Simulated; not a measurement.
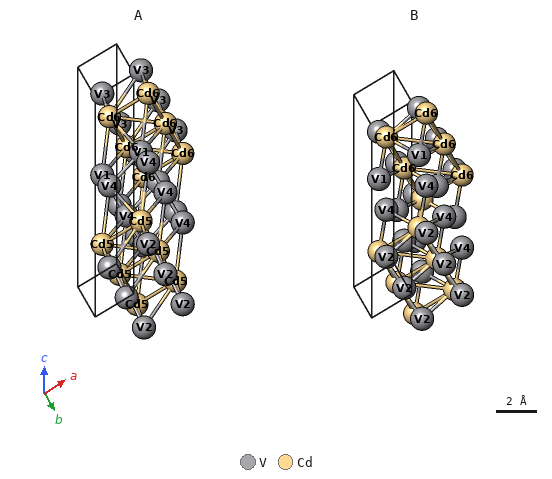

Two geometries of solid V2Cd (built on the 2H molybdenite_194 type) (coarse preliminary run), drawn at one scale. One is the start of a relaxation, the other its converged end. A ball-and-stick model of the cell of the calculation, repeated 2 × 3 × 1 with one cell outlined, seen from a free direction.

Method: DFT PBE, scalar-relativistic, plane waves, PAW. Set-up: plane-wave cutoff 420 eV; k-point mesh 6 × 6 × 2; occupations gaussian; smearing width 0.1 eV; collinear spin; cell and atoms relaxed; force threshold 0.04 eV/Å; at most 70 steps.

### Which geometry has the lower energy?

Structure A is the relaxed one. Case: 2H molybdenite type (P6_3/mmc, No. 194). The energy falls by 2620 meV per atom in 8 accepted moves (10 points after the start). Largest force component: 9.5 eV/Å at the start, 0.011 eV/Å at the end. The pressure goes from 65.53 to 0.06 GPa. At 2 points the geometry stayed and the basis and grid were re-selected for the new cell (energy shift of 3.7 meV per atom at most each time). The largest moves relative to the cell, 0.85 Å, are those of V1, V2, V3 and V4. V2 goes along −c. Cd stays in place. The volume changes by +7.4 %, with a = b 3.026 → 2.932 Å (−3.1 %), c 11.768 → 13.451 Å (+14.3 %). Some distances before and after: V1–V3 2.883 → 4.999 Å, V1–V4 3.472 → 2.418 Å, V1–Cd6 2.265 → 3.019 Å, Cd5–Cd5 3.026 → 2.932 Å. New near contacts form: V1–V4 (3.47 → 2.42 Å), V2–V3 (3.47 → 2.42 Å). Among the angles between lasting bonds that change: Cd5–V2–Cd5 83.8° → 58.1°. The space group stays P6_3/mmc (No. 194). The program noted that the starting moments weren't kept.

The PBE cell relaxation behind this (6 atoms in its input) took 2.5 min of wall time on one thread of Arm Neoverse V2, with a peak memory of 0.46 GiB. Command: `dft run input.yaml --threads 1 --pin off --max-ram 2560MiB --backend cpu --events-out ev --progress --plain --runs-dir out`. The host was shared with other jobs. The program was a development build.
